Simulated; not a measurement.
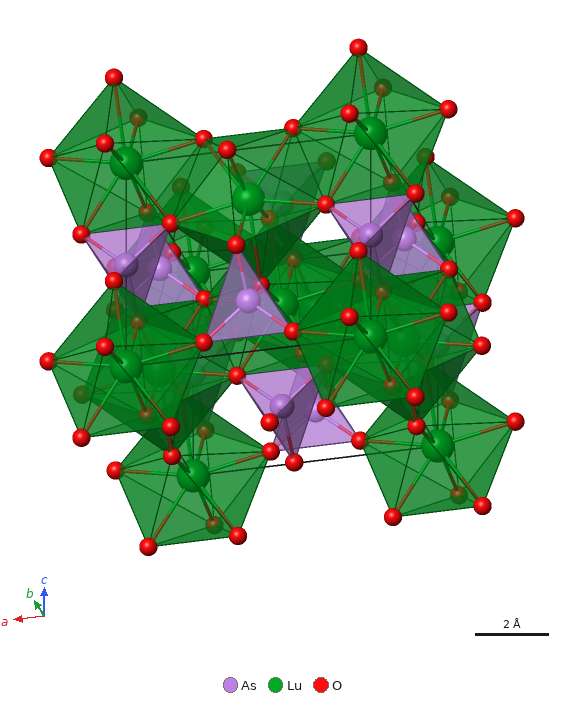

The structure as given in the input (polyhedral view of the cell 2 times as large as that of the calculation, set on its symmetry axes, seen at an oblique angle; polyhedra are completed across the faces of the cell).

# Single-point calculation, with input and output: LuAsO$_{4}$ (part 1 of 2)

The run: single-point calculation of LuAsO$_{4}$ (I4₁/amd, 12 atoms in the cell). Method and program: DFT, r2SCAN, plane waves, PAW.

The structure was built on a prototype by a generator; it need not be a known phase. The run did not end well.

What the program printed:
```
Warning: basis.ecutwfc = 300 eV is below the records' recommended 500 eV, and the density's cutoff is lower with it unless basis.ecutrho_ratio is high enough to keep the records' density cutoff: compare with a run at a higher cutoff
Warning: basis.ecutrho_ratio = 4 (ecutrho = 1200 eV) is below the records' recommended 2000 eV
Warning: where an SCF of this run starts from atoms to list the orders of its open shells, Lu (site 2, from 0) starts with -0.04 μB on its 4f shell and -1.04 μB on its 5d shell, in the place of the -4.00 μB that the deck gives it: its open shells can hold no more by Hund's first rule. To start from spheres of the given moment, type scf.initial_density.shell_occupations: []
Warning: where an SCF of this run starts from atoms to list the orders of its open shells, O (sites 6, 9, from 0) starts with 2.00 μB on its 2p shell, in the place of the 4.00 μB that the deck gives it: its open shells can hold no more by Hund's first rule. To start from spheres of the given moment, type scf.initial_density.shell_occupations: []
Warning: where an SCF of this run starts from atoms to list the orders of its open shells, O (site 10, from 0) starts with -2.00 μB on its 2p shell, in the place of the -4.00 μB that the deck gives it: its open shells can hold no more by Hund's first rule. To start from spheres of the given moment, type scf.initial_density.shell_occupations: []
Engine: dft, x86_64-unknown-linux-gnu
Pseudopotentials: kind: paw
Pseudopotential: As, paw, valence charge 15, recommended cutoff 500 eV (meta_gga), As.paw
Pseudopotential: Lu, paw, valence charge 25, recommended cutoff 500 eV (meta_gga), Lu.paw
Pseudopotential: O, paw, valence charge 6, recommended cutoff 500 eV (meta_gga), O.paw
Functional definition: r2SCAN
  parameter k0 = 0.174
  parameter k1 = 0.065
  parameter a1 = 4.9479
  exchange = r2scan_x(k0 = k0, k1 = k1, a1 = a1)
  correlation = r2scan_c
Crystal: 12 atoms, lattice volume = 150.876 Å³
Basis set: ecut = 300 eV, 1793 PW (Γ), exchange–correlation on 144×144×144 points (64 copies of the dense FFT grid, shifted against one another)
Bands: 91, of which v1, the nominal top of the filled ones, is band 64 counted from 1 (63 counted from 0)
Symmetry: 1 space group operations
Space group: P1 (ITA 1), of the structure as read, at distance tolerance 5.3e-5 Å
Magnetic group: BNS 1.1 (UNI 1), of the structure as read, at distance tolerance 5.3e-5 Å
k-points: 36 of 64 (time reversal used)
Non-local potential: As, projectors of the file, l = 0: 2, l = 1: 2, l = 2: 3, l = 3: 1
Non-local potential: Lu, projectors of the file, l = 0: 3, l = 1: 2, l = 2: 2, l = 3: 3
Non-local potential: O, projectors of the file, l = 0: 2, l = 1: 2, l = 2: 1
PAW form: soft (Blöchl's): semilocal exchange-correlation on the pseudo side does not see the compensation charge
PAW frozen core: As, regenerated for the run's functional (the file was generated under x = pbe(κ = 0.804, μ = 0.2195149727645171), c = pbe(β = 0.06672455060314922))
PAW frozen core: Lu, regenerated for the run's functional (the file was generated under x = pbe(κ = 0.804, μ = 0.2195149727645171), c = pbe(β = 0.06672455060314922))
PAW frozen core: O, regenerated for the run's functional (the file was generated under x = pbe(κ = 0.804, μ = 0.2195149727645171), c = pbe(β = 0.06672455060314922))
PAW one-centre angular grid: As, 590 points (default); XC on 160 Gauss nodes
PAW one-centre angular grid: Lu, 974 points (default); XC on 160 Gauss nodes
PAW one-centre angular grid: O, 302 points (default); XC on 160 Gauss nodes
Initial density: superposition of atomic densities (chi_scale 0.1, normalization cell, long waves kept (reshape's long-wave potential 0.03 eV rms))
Starting moments: Σ|m| = 23 μB on 12 of 12 sites
Initial wavefunctions: pseudopotential atomic-orbital guess
Functional: x = r2scan, c = r2scan; τ floored in thin density (d = 2e-4 eV/Å³)
SCF iter   1: F=—  HF=-43752.607434 eV  |F-HF|=—  |Δ(HF+E_count)|=         —  Δρ=1.06e-1 (↑1.06e-1 ↓8.58e-2)  dr2=4.28e1  dr2_τ=9.15e-1  dr2_m=7.17e0  M=0.000 μB ∫|m|=2.911 μB  β_m=0.30  ethr=3.10e-3  ⟨swp⟩=6.0  Hψ=24686  notcnv=0  defer=18
Mixer restart at iter 1: flushing history
preconditioner: auto → Resta (q_TF=auto, 2.655 Å⁻¹)  ε∞=3.6  [insulator: Δε(μ)=0.551 eV  Ē_g=17.861 eV  σ=0.050 eV  W_gap=1.00  n_scr=46 (ndim 8)  ℏωp=29.0 eV  f_vac=0.030  D(μ)=0.00/eV (n_scr^D=0)  ε∞_Penn≈3.6]
spin=Collinear: Resta preconditioning applied to the charge; magnetization (m = ρ↑ − ρ↓) channel mixes plain (no charge-response kernel on spin).
SCF iter   2: F=—  HF=-43751.488121 eV  |F-HF|=—  |Δ(HF+E_count)|=    1.12e0  Δρ=6.96e-2 (↑6.96e-2 ↓6.37e-2)  dr2=1.25e1  dr2_τ=1.29e-1  dr2_m=4.54e0  M=0.000 μB ∫|m|=2.128 μB  β_m=0.30  ethr=3.10e-3  ⟨swp⟩=3.0  Hψ=13114  notcnv=0  defer=1405  κ⁻¹=1.0e0(r=1)
SCF iter   3: F=—  HF=-43762.555321 eV  |F-HF|=—  |Δ(HF+E_count)|=    1.11e1  Δρ=4.00e-2 (↑3.46e-2 ↓4.00e-2)  dr2=2.39e0  dr2_τ=3.34e-2  dr2_m=1.45e0  M=0.000 μB ∫|m|=1.275 μB  β_m=0.30  ethr=3.10e-3  ⟨swp⟩=2.9  Hψ=12461  notcnv=0  defer=1413  κ⁻¹=4.0e-2(r=2)
SCF iter   4: F=—  HF=-43769.659211 eV  |F-HF|=—  |Δ(HF+E_count)|=    7.10e0  Δρ=2.07e-2 (↑1.75e-2 ↓2.07e-2)  dr2=8.96e-1  dr2_τ=1.20e-2  dr2_m=3.10e-1  M=0.000 μB ∫|m|=0.708 μB  β_m=0.30  ethr=1.87e-3  ⟨swp⟩=2.2  Hψ=10912  notcnv=0  defer=1469  κ⁻¹=1.6e-2(r=3)
SCF iter   5: F=—  HF=-43771.418362 eV  |F-HF|=—  |Δ(HF+E_count)|=    1.76e0  Δρ=7.48e-3 (↑7.48e-3 ↓7.35e-3)  dr2=2.12e-1  dr2_τ=5.48e-3  dr2_m=1.93e-2  M=0.000 μB ∫|m|=0.240 μB  β_m=0.30  ethr=7.00e-4  ⟨swp⟩=2.5  Hψ=12825  notcnv=0  defer=1463  κ⁻¹=1.3e-3(r=4)
SCF iter   6: F=—  HF=-43771.446222 eV  |F-HF|=—  |Δ(HF+E_count)|=         —  Δρ=6.27e-3 (↑6.27e-3 ↓6.13e-3)  dr2=8.54e-2  dr2_τ=2.38e-3  dr2_m=1.98e-2  M=0.000 μB ∫|m|=0.195 μB  β_m=0.30  ethr=1.66e-4  ⟨swp⟩=2.0  Hψ=7032  notcnv=0  defer=1463
Mixer restart at iter 6: flushing history
SCF iter   7: F=—  HF=-43771.449321 eV  |F-HF|=—  |Δ(HF+E_count)|=   3.10e-3  Δρ=4.82e-3 (↑4.82e-3 ↓4.70e-3)  dr2=5.01e-2  dr2_τ=1.22e-3  dr2_m=1.30e-2  M=0.000 μB ∫|m|=0.157 μB  β_m=0.30  ethr=6.67e-5  ⟨swp⟩=1.0  Hψ=6553  notcnv=0  defer=1463  κ⁻¹=1.0e0(r=1)
SCF iter   8: F=—  HF=-43771.458847 eV  |F-HF|=—  |Δ(HF+E_count)|=   9.53e-3  Δρ=8.73e-4 (↑8.28e-4 ↓8.73e-4)  dr2=9.35e-4  dr2_τ=5.23e-5  dr2_m=5.57e-4  M=0.000 μB ∫|m|=0.031 μB  β_m=0.30  ethr=3.91e-5  ⟨swp⟩=2.0  Hψ=10757  notcnv=0  defer=1463  κ⁻¹=3.4e-3(r=2)
SCF iter   9: F=—  HF=-43771.459563 eV  |F-HF|=—  |Δ(HF+E_count)|=   7.16e-4  Δρ=6.67e-4 (↑6.48e-4 ↓6.67e-4)  dr2=6.57e-4  dr2_τ=2.66e-5  dr2_m=3.42e-4  M=0.000 μB ∫|m|=0.024 μB  β_m=0.30  ethr=7.30e-7  ⟨swp⟩=2.3  Hψ=11814  notcnv=0  defer=1428  κ⁻¹=1.2e-3(r=3)
SCF iter  10: F=—  HF=-43771.460357 eV  |F-HF|=—  |Δ(HF+E_count)|=   7.94e-4  Δρ=3.52e-4 (↑3.52e-4 ↓3.48e-4)  dr2=2.26e-4  dr2_τ=6.58e-6  dr2_m=1.10e-4  M=0.000 μB ∫|m|=0.014 μB  β_m=0.30  ethr=5.14e-7  ⟨swp⟩=2.0  Hψ=11146  notcnv=0  defer=1428  κ⁻¹=4.5e-4(r=4)
SCF iter  11: F=—  HF=-43771.460498 eV  |F-HF|=—  |Δ(HF+E_count)|=   1.42e-4  Δρ=7.30e-5 (↑7.28e-5 ↓7.30e-5)  dr2=2.86e-5  dr2_τ=6.84e-7  dr2_m=3.23e-6  M=0.000 μB ∫|m|=0.002 μB  β_m=0.30  ethr=1.76e-7  ⟨swp⟩=2.0  Hψ=11160  notcnv=0  defer=1428  κ⁻¹=4.7e-5(r=5)
SCF iter  12: F=—  HF=-43771.460468 eV  |F-HF|=—  |Δ(HF+E_count)|=   3.00e-5  Δρ=4.31e-5 (↑4.31e-5 ↓4.13e-5)  dr2=4.14e-6  dr2_τ=2.42e-7  dr2_m=2.61e-7  M=0.000 μB ∫|m|=0.001 μB  β_m=0.30  ethr=2.23e-8  ⟨swp⟩=2.0  Hψ=10670  notcnv=0  defer=1428  κ⁻¹=1.5e-5(r=6)
SCF iter  13: F=—  HF=-43771.460488 eV  |F-HF|=—  |Δ(HF+E_count)|=   1.97e-5  Δρ=3.18e-5 (↑3.18e-5 ↓3.08e-5)  dr2=2.69e-6  dr2_τ=1.11e-7  dr2_m=4.95e-8  M=0.000 μB ∫|m|=0.000 μB  β_m=0.30  ethr=3.23e-9  ⟨swp⟩=2.0  Hψ=10839  notcnv=0  defer=1428  κ⁻¹=5.4e-6(r=7)
SCF iter  14: F=—  HF=-43771.460496 eV  |F-HF|=—  |Δ(HF+E_count)|=   8.30e-6  Δρ=9.98e-6 (↑9.98e-6 ↓9.64e-6)  dr2=3.18e-7  dr2_τ=3.65e-9  dr2_m=8.41e-9  M=0.000 μB ∫|m|=0.000 μB  β_m=0.30  ethr=2.10e-9  ⟨swp⟩=2.0  Hψ=11163  notcnv=0  defer=1428  κ⁻¹=4.2e-7(r=8)
SCF iter  15: F=—  HF=-43771.460496 eV  |F-HF|=—  |Δ(HF+E_count)|=   7.23e-8  Δρ=5.14e-6 (↑5.14e-6 ↓5.03e-6)  dr2=1.11e-7  dr2_τ=1.94e-9  dr2_m=7.42e-10  M=0.000 μB ∫|m|=0.000 μB  β_m=0.30  ethr=2.49e-10  ⟨swp⟩=2.2  Hψ=10909  notcnv=0  defer=1428  κ⁻¹=7.3e-8(r=8)
SCF iter  16: F=—  HF=-43771.460496 eV  |F-HF|=—  |Δ(HF+E_count)|=   6.75e-8  Δρ=1.43e-6 (↑1.43e-6 ↓1.39e-6)  dr2=5.33e-9  dr2_τ=1.96e-10  dr2_m=1.33e-10  M=0.000 μB ∫|m|=0.000 μB  β_m=0.30  ethr=7.81e-11  ⟨swp⟩=3.2  Hψ=24259  notcnv=0  κ⁻¹=7.2e-7(r=8)
SCF iter  17: F=-43771.460496 eV  HF=-43771.460496 eV  |F-HF|=1.03e-9  |Δ(HF+E_count)|=   3.78e-9  Δρ=6.75e-7 (↑6.75e-7 ↓6.69e-7)  dr2=1.49e-9  dr2_τ=3.99e-11  dr2_m=3.97e-11  M=0.000 μB ∫|m|=0.000 μB  ethr=4.16e-12  ⟨swp⟩=3.4  Hψ=16130  notcnv=0
SCF 1 converged in 17 iterations: F = -43771.460496 eV  dr2 = 1.49e-9
  greatest PAW one-centre occupation: 0.999 electrons in one spin orbital (limit 2), on the As atom at site 0 (counted from 0), in its partial waves of l = 2
```

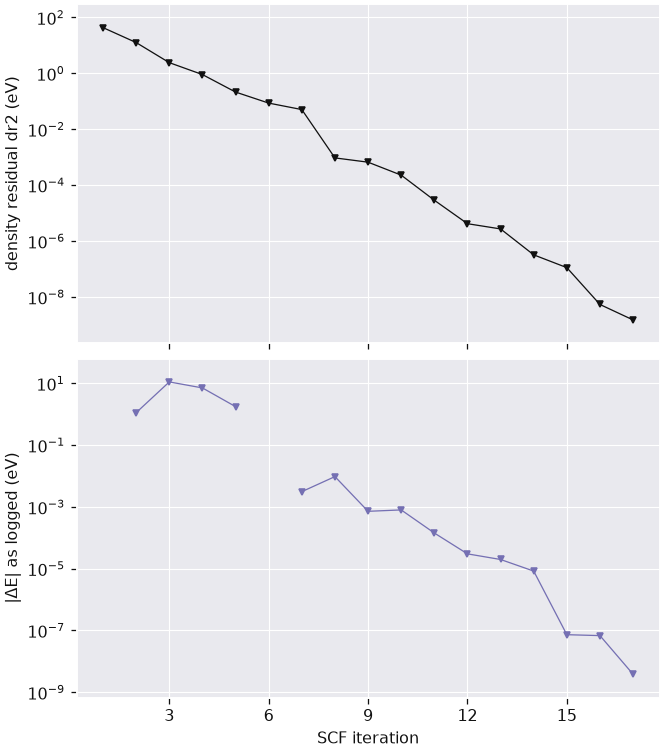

Convergence of the self-consistent field: density residual dr2 and size of the energy change against the SCF iteration. The run ended after 17 iterations.

```
Step cancelled. What follows is not a result of the run: it is the report of the last solve that finished, which converged after 17 SCF iterations.
Magnetization: 0.0000 μB (64.0000 up, 64.0000 down)
Absolute magnetization: 0.0000 μB (∫|ρ↑−ρ↓|, with the PAW one-centre terms)
Spin contamination: 0.0000 ħ² per cell (⟨S²⟩ above its minimum at these occupations)
Per-site moments (μB) at R_I (Å): [(-2.99866870290255e-7, 0.6956218426658882), (1.998772723361337e-8, 0.6956218426658881), (1.3682280370133198e-7, 0.9287609315849921), (5.0319770171752496e-8, 0.9287609315849921), (2.1441424943447648e-7, 0.6956218426658882), (-3.375023383583186e-7, 0.6956218426658882), (-9.354211898602948e-7, 0.6956218426658884), (2.79338708688184e-7, 0.6956218426658882), (-2.6288700752027457e-7, 0.6956218426658882), (-1.0898290320149376e-6, 0.6956218426658884), (5.839526972218255e-7, 0.6956218426658881), (5.425756199534696e-7, 0.6956218426658884)]
Free energy (F): -43771.460496 eV
Harris-Foulkes:  -43771.460496 eV  (|F-HF|=1.03e-9)
Internal energy: -43771.460496 eV  (E = F + TS)
E sigma→0 (E₀):  -43771.460496 eV
Fermi energy:    10.253850 eV
```

Time and hardware: the run behind this (12 atoms in its input) was stopped at its time limit after 65 s of wall time on 4 threads of Intel Xeon Platinum 8488C (Sapphire Rapids), with a peak memory of 1.2 GiB. Command: `dft run input.yaml --threads 4 --pin off --max-ram 8192MiB --backend cpu --events-out ev --progress --plain --runs-dir out`. The host was shared, so the time is rough. The program was a development build.
